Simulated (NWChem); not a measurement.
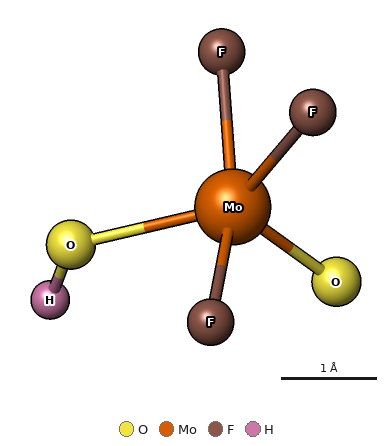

Fig. 1: The input geometry (ball-and-stick view, seen at a tilt). Sticks mark near contacts.

## Energy and gradient calculation of MoHO2F3 (part 1 of 2)

MoHO2F3, SMILES [O]=[Mo]([OH])([F])([F])[F], computed with HF/STO-3G, RHF (NWChem 7.3.0).

The geometry comes from this level: PBE0-D4/def2-TZVP.

## The input
```
start a
title "F3HMoO2"
memory total 2200 mb

geometry noautosym nocenter noautoz
 O    -1.375200   -0.627600    0.834900
 Mo   -0.273700    0.170500   -0.086500
 O     1.386300   -0.601500    0.157000
 F    -0.420900   -0.734000   -1.692900
 F    -1.066000    1.543700   -1.033900
 F     0.232800    1.536700    1.052200
 H     1.578000   -1.355600    0.723500
end

basis spherical bse
 * library STO-3G
end

scf
 thresh 1e-08
 maxiter 80
end

task scf gradient
```

Run on 1 thread of Intel Xeon @ 2.90GHz (Ice Lake), 192 GiB of memory available, shared host.

Launched with:
```bash
nwchem a.nw > a.out
```

## Log
```
Northwest Computational Chemistry Package (NWChem) 7.3.0
             --------------------------------------------------------

           Job information
           ---------------

    nwchem branch   = 7.3.0
    use scalapack   = T
    input           = a.nw
    prefix          = a.
    data base       = ./a.db
    status          = startup
    nproc           =        1

           Memory information
           ------------------

    heap     =     72089594 doubles =      550.0 Mbytes
    stack    =     72089599 doubles =      550.0 Mbytes
    global   =    144179200 doubles =     1100.0 Mbytes (distinct from heap & stack)
    total    =    288358393 doubles =     2200.0 Mbytes
    verify   = yes
    hardfail = no

           Directory information
           ---------------------

  0 permanent = .
  0 scratch   = .

                                NWChem Input Module
                                -------------------

                                      F3HMoO2
                                      -------

 Scaling coordinates for geometry "geometry" by  1.889725989
 (inverse scale =  0.529177249)

                             Geometry "geometry" -> ""
                             -------------------------

 Output coordinates in angstroms (scale by  1.889725989 to convert to a.u.)

  No.       Tag          Charge          X              Y              Z
 ---- ---------------- ---------- -------------- -------------- --------------
    1 O                    8.0000    -1.37520000    -0.62760000     0.83490000
    2 Mo                  42.0000    -0.27370000     0.17050000    -0.08650000
    3 O                    8.0000     1.38630000    -0.60150000     0.15700000
    4 F                    9.0000    -0.42090000    -0.73400000    -1.69290000
    5 F                    9.0000    -1.06600000     1.54370000    -1.03390000
    6 F                    9.0000     0.23280000     1.53670000     1.05220000
    7 H                    1.0000     1.57800000    -1.35560000     0.72350000

      Atomic Mass
      -----------

      O                 15.994910
      Mo                97.905500
      F                 18.998400
      H                  1.007825

 Effective nuclear repulsion energy (a.u.)     688.2179722522

            Nuclear Dipole moment (a.u.)
            ----------------------------
        X                 Y               Z
 ---------------- ---------------- ----------------
   -39.9025091119    32.2957950900   -18.9836203635

            XYZ format geometry
            -------------------
     7
 geometry
 O                    -1.37520000    -0.62760000     0.83490000
 Mo                   -0.27370000     0.17050000    -0.08650000
 O                     1.38630000    -0.60150000     0.15700000
 F                    -0.42090000    -0.73400000    -1.69290000
 F                    -1.06600000     1.54370000    -1.03390000
 F                     0.23280000     1.53670000     1.05220000
 H                     1.57800000    -1.35560000     0.72350000

 ==============================================================================
                                internuclear distances
 ------------------------------------------------------------------------------
       center one      |      center two      | atomic units |  angstroms
 ------------------------------------------------------------------------------
    2 Mo               |   1 O                |     3.10470  |     1.64294
    3 O                |   2 Mo               |     3.49005  |     1.84686
    4 F                |   2 Mo               |     3.49487  |     1.84941
    5 F                |   2 Mo               |     3.49011  |     1.84689
    6 F                |   2 Mo               |     3.49455  |     1.84924
    7 H                |   3 O                |     1.81879  |     0.96246
 ------------------------------------------------------------------------------
                         number of included internuclear distances:          6
 ==============================================================================

 ==============================================================================
                                 internuclear angles
 ------------------------------------------------------------------------------
        center 1       |       center 2       |       center 3       |  degrees
 ------------------------------------------------------------------------------
    1 O                |   2 Mo               |   3 O                |   109.00
    1 O                |   2 Mo               |   4 F                |   101.31
    1 O                |   2 Mo               |   5 F                |   111.18
    1 O                |   2 Mo               |   6 F                |   101.37
    3 O                |   2 Mo               |   4 F                |    88.95
    3 O                |   2 Mo               |   5 F                |   139.82
    3 O                |   2 Mo               |   6 F                |    88.94
    4 F                |   2 Mo               |   5 F                |    83.33
    4 F                |   2 Mo               |   6 F                |   156.63
    5 F                |   2 Mo               |   6 F                |    83.34
    2 Mo               |   3 O                |   7 H                |   125.74
 ------------------------------------------------------------------------------
                            number of included internuclear angles:         11
 ==============================================================================

 Summary of "ao basis" -> "" (spherical)
 ------------------------------------------------------------------------------
       Tag                 Description            Shells   Functions and Types
 ---------------- ------------------------------  ------  ---------------------
 *                           STO-3G                   on all atoms

                      Basis "ao basis" -> "ao basis" (spherical)
                      -----
  [basis functions not shown]

 Summary of "ao basis" -> "ao basis" (spherical)
 ------------------------------------------------------------------------------
       Tag                 Description            Shells   Functions and Types
 ---------------- ------------------------------  ------  ---------------------
 O                           STO-3G                  3        5   2s1p
 Mo                          STO-3G                 11       27   5s4p2d
 F                           STO-3G                  3        5   2s1p
 H                           STO-3G                  1        1   1s

                                 NWChem SCF Module
                                 -----------------

                                      F3HMoO2

  ao basis        = "ao basis"
  functions       =    53
  atoms           =     7
  closed shells   =    43
  open shells     =     0
  charge          =   0.00
  wavefunction    = RHF
  input vectors   = atomic
  output vectors  = ./a.movecs
  use symmetry    = F
  symmetry adapt  = F

 Summary of "ao basis" -> "ao basis" (spherical)
 ------------------------------------------------------------------------------
       Tag                 Description            Shells   Functions and Types
 ---------------- ------------------------------  ------  ---------------------
 O                           STO-3G                  3        5   2s1p
 Mo                          STO-3G                 11       27   5s4p2d
 F                           STO-3G                  3        5   2s1p
 H                           STO-3G                  1        1   1s

 Forming initial guess at       0.1s

      Superposition of Atomic Density Guess
      -------------------------------------

 Sum of atomic energies:       -4377.77605577

      Non-variational initial energy
      ------------------------------

 Total energy =   -4377.175610
 1-e energy   =   -7445.873267
 2-e energy   =    2380.479685
 HOMO         =      -0.274413
 LUMO         =       0.171819

 Starting SCF solution at       0.5s

 ----------------------------------------------
         Quadratically convergent ROHF

 Convergence threshold     :          1.000E-08
 Maximum no. of iterations :           80
 Final Fock-matrix accuracy:          1.000E-10
 ----------------------------------------------

              iter       energy          gnorm     gmax       time
             ----- ------------------- --------- --------- --------
                 1    -4377.9461689773  2.60D+00  7.54D-01      1.0
                 2    -4378.4628864741  6.47D-01  2.33D-01      1.5
                 3    -4378.4999364425  2.43D-01  6.56D-02      2.6
                 4    -4378.5052849982  1.28D-02  4.17D-03      4.5
                 5    -4378.5053349621  1.18D-04  4.41D-05      7.9
                 6    -4378.5053349643  1.38D-08  4.90D-09     13.4
                 7    -4378.5053349642  4.01D-10  1.59D-10     16.0

       Final RHF  results
       ------------------

         Total SCF energy =  -4378.505334964228
      One-electron energy =  -7435.982626204755
      Two-electron energy =   2369.259318988280
 Nuclear repulsion energy =    688.217972252246

        Time for solution =     15.6s

             Final eigenvalues
             -----------------

              1
    1 -713.9299
    2 -101.0123
    3  -94.3077
    4  -94.3074
    5  -94.3074
    6  -25.8807
    7  -25.8746
    8  -25.8743
    9  -20.3262
   10  -20.2578
   11  -18.2169
   12  -15.4660
   13  -15.4658
   14  -15.4654
   15   -9.0558
   16   -9.0530
   17   -9.0525
   18   -9.0522
   19   -9.0493
   20   -2.9378
   21   -2.0219
   22   -1.9970
   23   -1.9953
   24   -1.4354
   25   -1.4216
   26   -1.3989
   27   -1.2531
   28   -1.2059
   29   -0.6291
   30   -0.5658
   31   -0.5499
   32   -0.5453
   33   -0.5283
   34   -0.5099
   35   -0.4623
   36   -0.4568
   37   -0.4423
   38   -0.4289
   39   -0.4122
   40   -0.4089
   41   -0.4025
   42   -0.3872
   43   -0.3805
   44    0.1352
   45    0.1846
   46    0.1951
   47    0.2599
   48    0.3595
   49    0.4615
   50    0.6042
   51    0.6989
   52    0.7057
   53    0.7792

                       ROHF Final Molecular Orbital Analysis
                       -------------------------------------

 Vector   24  Occ=2.000000D+00  E=-1.435382D+00
              MO Center= -1.0D-01,  3.9D-01, -3.0D-01, r^2= 3.4D+00
   Bfn.  Coefficient  Atom+Function         Bfn.  Coefficient  Atom+Function
  ----- ------------  ---------------      ----- ------------  ---------------
    39      0.688511  4 F  s                 49      0.689677  6 F  s
    38     -0.180147  4 F  s                 48     -0.180449  6 F  s

 Vector   25  Occ=2.000000D+00  E=-1.421645D+00
              MO Center= -1.0D+00,  1.4D+00, -9.7D-01, r^2= 5.7D-01
   Bfn.  Coefficient  Atom+Function         Bfn.  Coefficient  Atom+Function
  ----- ------------  ---------------      ----- ------------  ---------------
    44      0.974924  5 F  s                 43     -0.254387  5 F  s

 Vector   26  Occ=2.000000D+00  E=-1.398851D+00
              MO Center= -1.1D-01,  3.8D-01, -3.1D-01, r^2= 3.4D+00
   Bfn.  Coefficient  Atom+Function         Bfn.  Coefficient  Atom+Function
  ----- ------------  ---------------      ----- ------------  ---------------
    39      0.696134  4 F  s                 49     -0.694967  6 F  s
    18      0.217815  2 Mo pz                38     -0.181111  4 F  s
    17      0.180119  2 Mo py                48      0.180806  6 F  s

 Vector   27  Occ=2.000000D+00  E=-1.253091D+00
              MO Center=  1.3D+00, -6.8D-01,  2.4D-01, r^2= 7.3D-01
   Bfn.  Coefficient  Atom+Function         Bfn.  Coefficient  Atom+Function
  ----- ------------  ---------------      ----- ------------  ---------------
    34      0.873000  3 O  s                 33     -0.238231  3 O  s
    53      0.185453  7 H  s                 16     -0.153703  2 Mo px

 Vector   28  Occ=2.000000D+00  E=-1.205935D+00
              MO Center= -1.2D+00, -5.2D-01,  7.1D-01, r^2= 7.5D-01
   Bfn.  Coefficient  Atom+Function         Bfn.  Coefficient  Atom+Function
  ----- ------------  ---------------      ----- ------------  ---------------
     2      0.942315  1 O  s                  1     -0.248322  1 O  s
    16      0.224875  2 Mo px                18     -0.184138  2 Mo pz
    17      0.158154  2 Mo py

 Vector   29  Occ=2.000000D+00  E=-6.290607D-01
              MO Center=  9.6D-01, -5.3D-01,  2.0D-01, r^2= 1.8D+00
   Bfn.  Coefficient  Atom+Function         Bfn.  Coefficient  Atom+Function
  ----- ------------  ---------------      ----- ------------  ---------------
    36      0.441018  3 O  py                53     -0.429054  7 H  s
    37     -0.299060  3 O  pz                32      0.258621  2 Mo d  2
    35     -0.252650  3 O  px                34      0.222376  3 O  s
    30     -0.175185  2 Mo d  0              28     -0.162127  2 Mo d -2

 Vector   30  Occ=2.000000D+00  E=-5.657633D-01
              MO Center= -4.0D-01,  3.1D-01, -1.7D-01, r^2= 3.0D+00
   Bfn.  Coefficient  Atom+Function         Bfn.  Coefficient  Atom+Function
  ----- ------------  ---------------      ----- ------------  ---------------
    29      0.454464  2 Mo d -1              42      0.436758  4 F  pz
    51     -0.391592  6 F  py                 3     -0.294086  1 O  px
    45     -0.233571  5 F  px                50     -0.175961  6 F  px
    39     -0.158068  4 F  s                 49     -0.158162  6 F  s
```

The NWChem run behind this (7 atoms in its input) took 20 s of wall time on one thread of Intel Xeon Platinum 8375C (Ice Lake). The machine was shared, so the time is rough.
